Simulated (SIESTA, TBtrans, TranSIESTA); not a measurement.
# B chain with one Li atom in line (relaxed at zero bias, lead layers held): electron transport, part 2 of 4

Aim: how much does the transmission of B chain with one Li atom in line (relaxed at zero bias, lead layers held) hang on the level of theory, and what does each level cost? The current runs along the third cell vector; the first and last atoms are layers of the leads.

SIESTA 5.4.2, TranSIESTA 5.4.2 and TBtrans 5.4.2; PBE, numerical atomic orbitals (DZP), PseudoDojo norm-conserving files converted to PSML; other levels are named step by step (the session's first sound run).

So far. Step 2 (Relaxing the channel): The path lists 4 of the run's 5 geometries; the energy of the last one is missing from the table. From the first geometry to the last the energy changes by -0.203 eV. Step 3 (The electrode): SIESTA lists orbital radii in bohr. The longest on the lead's atoms, 6.39 bohr, is 3.38 Å, so two such orbitals overlap up to 6.77 Å; the nearest atoms of layers two apart are 9.30 Å apart. The projectors of the pseudopotentials let the Hamiltonian reach a little farther than the overlap.

## 4. Self-consistent junction, 0 V, case PBE, DZP

This step: PBE, numerical atomic orbitals (DZP), PseudoDojo norm-conserving files converted to PSML; open system by non-equilibrium Green functions (TranSIESTA 5.4.2).

System of this step: B chain with one Li atom in line as built, then relaxed. The cell holds 15 atoms: 14 B and 1 Li. Its edges and angles: a = 9.000 Å, b = 9.000 Å, c = 24.459 Å, α = 90.0°, β = 90.0°, γ = 90.0°. Regions: left electrode layer, 5 atoms (5 B); scattering region, 5 atoms (4 B and 1 Li); right electrode layer, 5 atoms (5 B). Vacuum lies along a and b. The structure's axis is c.

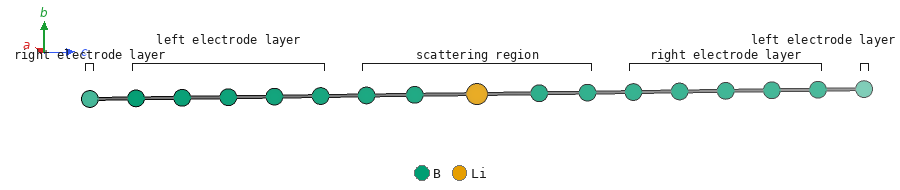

The cell of this step (boron teal, lithium orange). Some periodic images of atoms are drawn too.

Now the junction itself. A periodic cycle gives a start, then the density is found from Green functions with open boundaries, summed on a complex contour that starts below the deepest valence shell.

Contents of DEV.fdf:

```
SystemLabel DEV
NumberOfAtoms 15
NumberOfSpecies 2
%block ChemicalSpeciesLabel
  1 5 B
  2 3 Li
%endblock ChemicalSpeciesLabel
LatticeConstant 1.0 Ang
%block LatticeVectors
  9.000000 0.000000 0.000000
  0.000000 9.000000 0.000000
  0.000000 0.000000 24.459200
%endblock LatticeVectors
AtomicCoordinatesFormat Ang
%block AtomicCoordinatesAndAtomicSpecies
  4.500000 4.500000 0.775000 1
  4.500000 4.500000 2.325000 1
  4.500000 4.500000 3.875000 1
  4.500000 4.500000 5.425000 1
  4.500000 4.500000 6.975000 1
  4.500000 4.500000 8.516991 1
  4.500000 4.500000 10.139298 1
  4.500000 4.500000 12.229600 2
  4.500000 4.500000 14.319904 1
  4.500000 4.500000 15.942210 1
  4.500000 4.500000 17.484200 1
  4.500000 4.500000 19.034200 1
  4.500000 4.500000 20.584200 1
  4.500000 4.500000 22.134200 1
  4.500000 4.500000 23.684200 1
%endblock AtomicCoordinatesAndAtomicSpecies
XC.Functional GGA
XC.Authors PBE
PAO.BasisSize DZP
PAO.EnergyShift 0.01 Ry
PAO.SplitNorm 0.15
Mesh.Cutoff 300 Ry
ElectronicTemperature 300 K
Spin non-polarized
MaxSCFIterations 200
SCF.MustConverge true
SCF.DM.Tolerance 0.002
SCF.H.Tolerance 0.03 eV
TS.SCF.DM.Tolerance 0.0001
TS.SCF.H.Tolerance 2.205e-04 Ry
SCF.Mixer.Method Pulay
SCF.Mixer.Weight 0.1
SCF.Mixer.History 10
WriteMullikenPop 1
PAO.Polarization.NonPerturbative true
%block kgrid.MonkhorstPack
  1 0 0 0.0
  0 1 0 0.0
  0 0 7 0.0
%endblock kgrid.MonkhorstPack
%block TS.Elecs
  Left
  Right
%endblock TS.Elecs
%block TS.Elec.Left
  HS ELEC.TSHS
  chemical-potential Left
  semi-inf-direction -A3
  electrode-position 1
  bulk true
  Eta 0.0001 eV
  Out-of-core true
  tbt.Out-of-core false
%endblock TS.Elec.Left
%block TS.Elec.Right
  HS ELEC.TSHS
  chemical-potential Right
  semi-inf-direction +A3
  electrode-position end -1
  bulk true
  Eta 0.0001 eV
  Out-of-core true
  tbt.Out-of-core false
%endblock TS.Elec.Right
%block TS.ChemPots
  Left
  Right
%endblock TS.ChemPots
%block TS.ChemPot.Left
  mu V/2
  contour.eq
    begin
      C-Left
      T-Left
    end
%endblock TS.ChemPot.Left
%block TS.Contour.C-Left
  part circle
  from -70.0 eV + V/2 to -10 kT + V/2
  points 40
  method g-legendre
%endblock TS.Contour.C-Left
%block TS.Contour.T-Left
  part tail
  from prev to inf
  points 10
  method g-fermi
%endblock TS.Contour.T-Left
%block TS.ChemPot.Right
  mu -V/2
  contour.eq
    begin
      C-Right
      T-Right
    end
%endblock TS.ChemPot.Right
%block TS.Contour.C-Right
  part circle
  from -70.0 eV - V/2 to -10 kT - V/2
  points 40
  method g-legendre
%endblock TS.Contour.C-Right
%block TS.Contour.T-Right
  part tail
  from prev to inf
  points 10
  method g-fermi
%endblock TS.Contour.T-Right
TS.Elecs.Neglect.Principal true
TS.Contours.Eq.Pole 2.5 eV
%block TS.Contours.nEq
  neq
%endblock TS.Contours.nEq
%block TS.Contour.nEq.neq
  part line
  from -|V|/2 - 5 kT to |V|/2 + 5 kT
  delta 0.02 eV
  method mid-rule
%endblock TS.Contour.nEq.neq
SaveElectrostaticPotential true
DM.UseSaveDM true
SolutionMethod transiesta
TS.Voltage 0 eV
TS.SCF.dQ.Converge false
TS.Contours.nEq.Eta 0.005 eV
```

Run with:

```sh
$ OMP_NUM_THREADS=1 mpirun -n 2 siesta DEV.fdf > dzp.scf0.out
```

What it wrote:

```text
[set-up: chosen lines alone; mixer, timer, moment and ruler lines and repeats of a warning are left out throughout]
                           *  WELCOME TO SIESTA  *
reinit: Reading from file DEV.fdf
reinit: System Label: DEV
Semicore shell(s) with  2 electrons included in the valence for Li
# WARNING: This information might be incomplete!
siesta: System type = bulk
initatomlists: Number of atoms, orbitals, and projectors:     15   188   120
redata: Spin configuration                          = none
redata: Mesh Cutoff                                 =   300.0000 Ry
redata: Max. number of SCF Iter                     =      200
Total number of electrons:    45.000000
siesta: k-grid: Number of k-points = 4
ts: Voltage                                         =    0.0000 Volts
ts: Electronic temperature                          =  300.000000 K
ts: Solution method                                 =    BTD
ts:           >> Electrodes <<
ts: >> Left
ts:   Semi-infinite direction for electrode         = negative wrt. E3
ts:   Chemical shift                                =    0.000000 eV
ts:   Electronic temperature                        =  300.000000 K
ts:   Bulk H, S in electrode region                 =    T
ts: >> Right
ts:   Semi-infinite direction for electrode         = positive wrt. E3
ts:   Chemical shift                                =    0.000000 eV
ts:   Electronic temperature                        =  300.000000 K
ts:   Bulk H, S in electrode region                 =    T
ts:            >> Residual contour <<
ts:    Number of poles                              =   16
ts:          >> Equilibrium contour <<
 Left principal cell is perfect!
 Right principal cell is perfect!
Attempting to read DM, EDM from TSDE file... Failed...
Attempting to read DM from file... Failed...
transiesta: Initialization run using siesta
InitMesh: MESH = 96 x 96 x 256 = 2359296
InitMesh: Mesh cutoff (required, used) =   300.000   302.759 Ry
[...]
iscf     Eharris(eV)        E_KS(eV)     FreeEng(eV)     dDmax    Ef(eV) dHmax(eV)
   scf:    1    -1291.356222    -1280.949248    -1281.006542  1.918875 -6.614343  4.361591
   scf:    2    -1279.920440    -1282.118350    -1282.174688  0.039326 -6.598373  6.723887
   scf:    3    -1283.432630    -1282.919804    -1282.976094  0.008036 -6.509304  4.462241
   scf:    4    -1283.845322    -1283.549072    -1283.604063  0.036052 -6.072509  3.818723
   scf:    5    -1283.453134    -1283.942821    -1283.998292  0.049500 -5.493277  1.662563
   scf:    6    -1283.688049    -1284.058465    -1284.113400  0.019785 -5.490195  1.577341
   scf:    7    -1284.179054    -1284.136739    -1284.191975  0.005282 -5.491495  0.704236
   scf:    8    -1284.097913    -1284.137728    -1284.193402  0.005154 -5.490824  0.490822
   scf:    9    -1284.143147    -1284.140573    -1284.196223  0.000581 -5.492630  0.441897
   scf:   10    -1284.092041    -1284.135453    -1284.190794  0.006988 -5.526201  0.347885
   scf:   11    -1284.155083    -1284.147319    -1284.202800  0.001696 -5.529463  0.195091
   scf:   12    -1284.151372    -1284.150086    -1284.205631  0.001216 -5.525459  0.034877
   scf:   13    -1284.150169    -1284.150247    -1284.205817  0.000665 -5.527832  0.021114
SCF Convergence by DM+H criterion
max |DM_out - DM_in|         :     0.0006650056
max |H_out - H_in|      (eV) :     0.0211141843
SCF cycle converged after 13 iterations
[...]
*  WELCOME TO TRANSIESTA  *
[...]
transiesta: Charge distribution, target =     45.00000
Total charge                  [Q]  :     45.00000
Device                        [D]  :     13.47345
Left                          [E1] :    13.76616
Left                 / device [C1] :     1.36234
Right                         [E2] :    13.76613
Right                / device [C2] :     1.36238
Other                         [O]  :      1.26954
Excess charge                [dQ]  : -7.81597E-14
ts-q:         D        E1        C1        E2        C2         dQ
ts-q:    13.527    13.766     1.134    13.766     1.129 -0.408E+00
[...]
iscf     Eharris(eV)        E_KS(eV)     FreeEng(eV)     dDmax    Ef(eV) dHmax(eV)
ts-scf:    1    -1781.753961    -1790.377736    -1790.377736  0.209256 -5.527832  2.960448
ts-q:    14.219    13.766     1.543    13.766     1.547  0.111E+01
ts-scf:    2    -1816.180705    -1806.342781    -1806.342781  0.295798 -5.527832  5.863387
ts-q:    13.349    13.766     1.410    13.766     1.412 -0.277E-01
ts-scf:    3    -1787.125772    -1797.809003    -1797.809003  0.205121 -5.527832  0.743342
ts-q:    13.461    13.766     1.395    13.766     1.391  0.501E-01
ts-scf:    4    -1798.074837    -1797.955461    -1797.955461  0.025088 -5.527832  0.308035
ts-q:    13.454    13.766     1.389    13.766     1.391  0.364E-01
ts-scf:    5    -1797.678910    -1797.818295    -1797.818295  0.004808 -5.527832  0.199073
ts-q:    13.358    13.766     1.341    13.766     1.337 -0.162E+00
ts-scf:    6    -1793.551851    -1795.749147    -1795.749147  0.039194 -5.527832  0.933276
ts-q:    13.410    13.766     1.365    13.766     1.364 -0.595E-01
ts-scf:    7    -1797.987961    -1796.867037    -1796.867037  0.021468 -5.527832  0.347279
ts-q:    13.421    13.766     1.371    13.766     1.370 -0.353E-01
ts-scf:    8    -1797.423511    -1797.143767    -1797.143767  0.005342 -5.527832  0.207172
ts-q:    13.467    13.766     1.392    13.766     1.393  0.533E-01
ts-scf:    9    -1799.053151    -1798.102133    -1798.102133  0.018113 -5.527832  0.313188
ts-q:    13.449    13.766     1.383    13.766     1.384  0.176E-01
ts-scf:   10    -1797.320646    -1797.714538    -1797.714538  0.007211 -5.527832  0.108794
ts-q:    13.438    13.766     1.379    13.766     1.379 -0.716E-03
ts-scf:   11    -1797.342931    -1797.530211    -1797.530211  0.003522 -5.527832  0.001310
ts-q:    13.437    13.766     1.379    13.766     1.379 -0.383E-02
ts-scf:   12    -1797.463155    -1797.496903    -1797.496903  0.000653 -5.527832  0.017183
ts-q:    13.438    13.766     1.379    13.766     1.379 -0.168E-02
ts-scf:   13    -1797.547123    -1797.521874    -1797.521874  0.000535 -5.527832  0.003878
ts-q:    13.438    13.766     1.379    13.766     1.379 -0.108E-02
ts-scf:   14    -1797.530752    -1797.526274    -1797.526274  0.000049 -5.527832  0.000873
SCF Convergence by DM+H criterion
max |DM_out - DM_in|         :     0.0000494939
max |H_out - H_in|      (eV) :     0.0008733536
     Q(TS) - Q(dev)          :    -0.0010833826
SCF cycle converged after 14 iterations
[...]
siesta: E_KS(eV) =            -1283.6250
[...]
Max    0.478381    constrained
[...]
Max    0.063111    constrained
[...]
transiesta: Charge distribution, target =     45.00000
Total charge                  [Q]  :     44.99892
Device                        [D]  :     13.43828
Left                          [E1] :    13.76616
Left                 / device [C1] :     1.37940
Right                         [E2] :    13.76613
Right                / device [C2] :     1.37941
Other                         [O]  :      1.26954
Excess charge                [dQ]  : -1.08338E-03
[...]
siesta: Final energy (eV):
siesta:  Band Struct. =    -498.128561
siesta:       Kinetic =     813.984786
siesta:       Hartree =    1271.611934
siesta:         Edftu =       0.000000
siesta:       Eso     =       0.000000
siesta:    Ext. field =       0.000000
siesta:         Exch. =    -428.632836
siesta:         Corr. =     -44.069372
siesta:     Bulk bias =       0.000000
siesta:   Exch.-corr. =    -472.702208
siesta:  Ion-electron =   -3298.776222
siesta:       Ion-ion =     402.256673
siesta:       Ekinion =       0.000000
siesta: D3 dispersion =       0.000000
siesta:         Total =   -1283.625037
ts:         E-dN  =       0.000000
ts:     Band Stru =    -228.232327
ts:       Kinetic =     339.847731
ts:      Ion-elec =   -3338.540403
ts:         Total =   -1797.526274
siesta:         Fermi =      -5.527832
siesta: Atomic forces (eV/Ang):
siesta:      1   -0.000000    0.000000   -0.027624
siesta:      2   -0.000000   -0.000000   -0.148556
siesta:      3   -0.000000    0.000000   -0.057511
siesta:      4   -0.000000    0.000000    0.478358
siesta:      5    0.000000    0.000000   -0.118812
siesta:      6    0.000000   -0.000000   -0.063086
siesta:      7    0.000000   -0.000000   -0.055207
siesta:      8   -0.000000    0.000000    0.000008
siesta:      9   -0.000000   -0.000000    0.055270
siesta:     10   -0.000000    0.000000    0.063111
siesta:     11    0.000000    0.000000    0.119276
siesta:     12    0.000000   -0.000000   -0.478381
siesta:     13    0.000000    0.000000    0.057516
siesta:     14    0.000000    0.000000    0.148302
siesta:     15    0.000000    0.000000    0.027336
siesta: ----------------------------------------
siesta:    Tot    0.000000    0.000000    0.000000
[...]
WARNING: BASIS_ENTHALPY and BASIS_HARRIS_ENTHALPY files are deprecated. They will be removed in future releases.
[...]
Mulliken Atomic Populations:
Atom #   charge [q] valence [e]  Species
     1    -0.007168    3.007168  B
     2     0.002622    2.997378  B
     3     0.016137    2.983863  B
     4    -0.005803    3.005803  B
     5    -0.096417    3.096417  B
     6     0.096510    2.903490  B
     7     0.018846    2.981154  B
     8    -0.048401    3.048401  Li
     9     0.018844    2.981156  B
    10     0.096518    2.903482  B
    11    -0.096456    3.096456  B
    12    -0.005763    3.005763  B
    13     0.016186    2.983814  B
    14     0.002612    2.997388  B
    15    -0.007184    3.007184  B
--------------------
 Total     0.001083
dhscf: Vacuum level (max, mean) =   -0.143508   -0.213171 eV
[...]
Job completed
Job completed
```

It took 42 s on 2 MPI ranks of Arm Neoverse V1, shared host; peak memory 0.74 GiB.

This step gave:

```
orbitals                         : 188
excess charge of the open region : -0.00108 e
```

The open region is not held to a fixed charge; it ends 0.0011 electron under neutrality, which is small.

## 5. T(E) at 0 V, case PBE, DZP

This step: PBE, numerical atomic orbitals (DZP), PseudoDojo norm-conserving files converted to PSML; open system by non-equilibrium Green functions (TBtrans 5.4.2).

With the Hamiltonian fixed, the transmission follows on an energy grid along the real axis; no further self-consistency is needed.

Contents of TBT.fdf:

```
TS.Voltage 0 eV
%block TBT.k
  1 0 0 0.0
  0 1 0 0.0
  0 0 1 0.0
%endblock TBT.k
%block TBT.Contour.line
  from -2.0125 eV to 2.0125 eV
  delta 0.025 eV
  method mid-rule
%endblock TBT.Contour.line
TBT.T.Bulk true
TBT.DOS.Gf true
TBT.T.Eig 3
TBT.Elecs.Eta 0.0001 eV
TBT.DOS.A true
TBT.Current.Orb true
%include DEV.fdf
```

Run with:

```sh
$ OMP_NUM_THREADS=1 mpirun -n 2 tbtrans TBT.fdf > dzp.tbt0.out
```

What it wrote:

```text
[set-up: chosen lines alone; mixer, timer, moment and ruler lines and repeats of a warning are left out throughout]
                           *  WELCOME TO TBtrans  *
reinit: Reading from file TBT.fdf
reinit: System Label: DEV
tbt: Number of transport k-points = 1
tbt: Electronic temperature (reference)             =  300.0000 K
tbt: No applied bias
tbt:           >> Electrodes <<
tbt: >> Left
tbt:   Chemical shift                               =    0.000000 eV
tbt:   Electronic temperature                       =  300.000000 K
tbt:   Electrode self-energy imaginary Eta          =  0.1000E-03 eV
tbt: >> Right
tbt:   Chemical shift                               =    0.000000 eV
tbt:   Electronic temperature                       =  300.000000 K
tbt:   Electrode self-energy imaginary Eta          =  0.1000E-03 eV
ts:              >> TBtrans contour <<
 Left principal cell is perfect!
 Right principal cell is perfect!
Region (5): [A]-device
  [ 6 -- 10 ]
  [ 1 -- 5 ]
  [ 6 -- 8 ]
  [ 11 -- 15 ]
  [ 8 -- 10 ]
Region (2): [TRI] device region
tbt: [memory] sum of electrode and sparse: 827.859 kB
tbt: Estimated file size of DEV.TBT.nc: 1.997 MB
[...]
Currents (ensure entire Fermi function window):
Left -> Right, V [V] / I [A]:  0.00000     V /  0.00000     A
Left -> Right, V [V] / P [W]:  0.00000     V /  0.00000     W
```

It took 2.8 s on 2 MPI ranks; peak memory 0.18 GiB.

Numbers from this step:

| Item | Value |
| --- | --- |
| transmission at the Fermi level | 0.02048 |
| open channels of the lead | 1.999 |
| conductance | 0.02050 G₀ |
| thermopower | -10.35 μV/K |

One spin; set to 0 where a lead has no channel. Table of transmission by energy, zero at the Fermi level:

```csv
energy (eV),transmission
-2.0000,0
-1.7500,0
-1.5000,0
-1.2500,0
-1.0000,0
-0.7500,0.00339
-0.5000,0.00821
-0.2500,0.0138
0.0000,0.0205
0.2500,0.0284
0.5000,0.0376
0.7500,0.0484
1.0000,0.0607
1.2500,0.0746
1.5000,0.0901
1.7500,0.107
2.0000,0.126
```

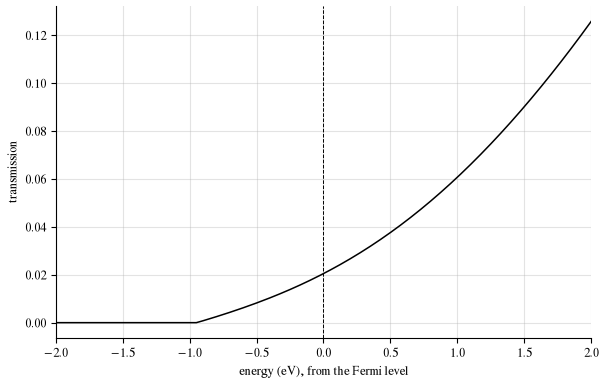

Transmission, plotted against energy.

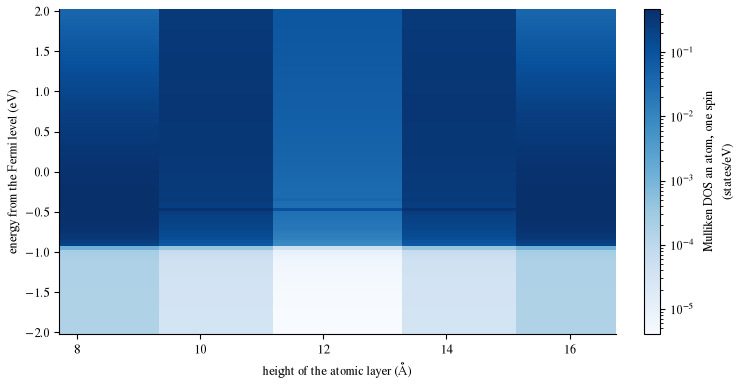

Mulliken DOS an atom, one spin over height of the atomic layer and energy from the Fermi level.

One spin. Table of open channels of the lead by energy, zero at the Fermi level:

```csv
energy (eV),open channels of the lead
-1.0000,3.3e-7
-0.7500,2.00
-0.5000,2.00
-0.2500,2.00
0.0000,2.00
0.2500,2.00
0.5000,2.00
0.7500,2.00
1.0000,2.00
1.2500,2.00
1.5000,2.00
1.7500,2.00
2.0000,2.00
```

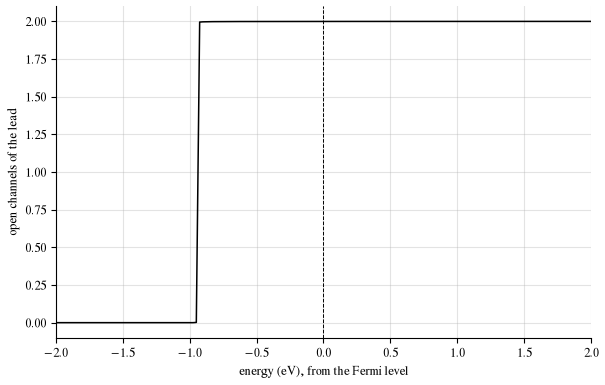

Open channels of the lead, plotted against energy.

One spin; device region. Density of states, device against energy, zero at the Fermi level; read off at these points:

```csv
energy (eV),"density of states, device (states/eV)"
-2.00,4.0e-4
-1.75,4.0e-4
-1.50,4.1e-4
-1.25,4.3e-4
-1.00,6.3e-4
-0.75,1.11
-0.50,1.45
-0.25,1.53
0.00,1.50
0.25,1.43
0.50,1.32
0.75,1.21
1.00,1.09
1.25,0.989
1.50,0.898
1.75,0.823
2.00,0.765
```

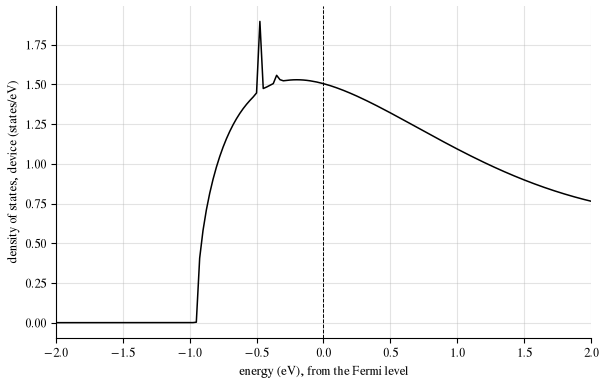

Density of states, device, plotted against energy.

The eigenchannel transmission by energy, zero at the Fermi level:

```csv
energy (eV),channel 1,channel 2,channel 3
-2.000,2.9e-10,2.2e-12,7.5e-14
-1.800,2.8e-10,2.1e-12,6.2e-14
-1.600,2.8e-10,2.2e-12,5.6e-14
-1.400,2.8e-10,2.5e-12,7.0e-14
-1.200,2.8e-10,3.5e-12,7.4e-13
-1.000,2.8e-10,5.0e-11,5.0e-11
-0.800,0.00125,0.00125,2.8e-10
-0.600,0.00310,0.00310,2.9e-10
-0.400,0.00518,0.00518,6.6e-9
-0.200,0.00754,0.00754,3.5e-10
0.000,0.0102,0.0102,3.2e-10
0.200,0.0133,0.0133,3.1e-10
0.400,0.0169,0.0169,3.0e-10
0.600,0.0209,0.0209,3.0e-10
0.800,0.0254,0.0254,3.0e-10
1.000,0.0303,0.0303,2.9e-10
1.200,0.0359,0.0359,2.9e-10
1.400,0.0419,0.0419,2.9e-10
1.600,0.0484,0.0484,2.9e-10
1.800,0.0554,0.0554,2.9e-10
2.000,0.0629,0.0629,2.9e-10
```

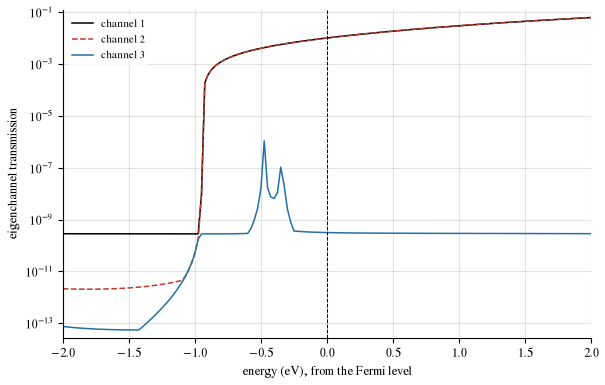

Eigenchannel transmission, plotted against energy.

The conductance is 0.0205 G0. The largest eigenchannels at the Fermi level pass 0.010 and 0.010. The thermopower is negative, since T(E) rises through the Fermi level. By hand: With G0 = 2e²/h = 77.48 µS, G = 0.0205 × 77.48 µS = 1.59 µS, a resistance of 629 kΩ. Mott's formula S = −(π²k²T/3e) d ln T/dE has the factor 7.33 µV/K × eV at 300 K; T(−0.05 eV) = 0.01906 and T(+0.05 eV) = 0.02195 give a slope of 1.41 per eV and S ≈ -10.4 µV/K, against -10.3 from the full integral. The shot noise follows from the channels: F = ΣT(1 − T)/ΣT = 0.0203 / 0.0205 = 0.99.

## 6. The junction at zero bias, case basis TZP, energy shift 0.002 Ry

This step: PBE, numerical atomic orbitals (TZP), PseudoDojo norm-conserving files converted to PSML; open system by non-equilibrium Green functions (TranSIESTA 5.4.2).

Changed here: basis TZP, energy shift 0.002 Ry. A smaller basis is cheaper as a rule and a larger one more complete; the conductance shows what that is worth. The electrode was run again at this level first.

DEV.fdf, as its differences from that of step 4:

```diff
@@ -33,4 +33,4 @@
 XC.Authors PBE
-PAO.BasisSize DZP
-PAO.EnergyShift 0.01 Ry
+PAO.BasisSize TZP
+PAO.EnergyShift 0.002 Ry
 PAO.SplitNorm 0.15
```

Run with:

```sh
$ OMP_NUM_THREADS=1 mpirun -n 2 siesta DEV.fdf > long.scf0.out
```

What it wrote:

```text
[...]
initatomlists: Number of atoms, orbitals, and projectors:     15   245   120
siesta: k-grid: Number of k-points = 4
ts: Voltage                                         =    0.0000 Volts
Attempting to read DM, EDM from TSDE file... Failed...
Attempting to read DM from file... Failed...
InitMesh: MESH = 96 x 96 x 256 = 2359296
[...]
iscf     Eharris(eV)        E_KS(eV)     FreeEng(eV)     dDmax    Ef(eV) dHmax(eV)
[...]
ts-scf:   36    -1806.793039    -1806.794677    -1806.794677  0.000447 -5.891594  0.001049
[...]
ts-q:    14.329    14.956     0.455    14.956     0.455  0.337E-01
ts-scf:   39    -1806.791281    -1806.791383    -1806.791383  0.000031 -5.891594  0.000105
[...]
SCF Convergence by DM+H criterion
max |DM_out - DM_in|         :     0.0000307715
max |H_out - H_in|      (eV) :     0.0001054560
     Q(TS) - Q(dev)          :     0.0336639977
SCF cycle converged after 39 iterations
Total charge                  [Q]  :     45.03366
Excess charge                [dQ]  :  3.36640E-02
siesta:         Total =   -1284.674954
siesta:         Fermi =      -5.891594
dhscf: Vacuum level (max, mean) =   -0.207445   -0.248793 eV
Job completed
```

Wall time 2.3 min (2 MPI ranks); peak memory 0.95 GiB.

The open region is not held to a fixed charge; it ends 0.034 electron over neutrality, which can shift levels.

(Part 2 of 4 ends here.)

[Logs are printed without paths, hosts, clocks, repeated set-up lines and the standing remarks that a program may print on its own settings, such as how far it seeks lower states.]

[Hosts, paths, dates, database ids (printed as entryN), source tags and the programs' standing remarks are cut or masked in the printed files.]

[The hand estimate by Mott's formula is printed only where it lies within 25 % of the full integral.]
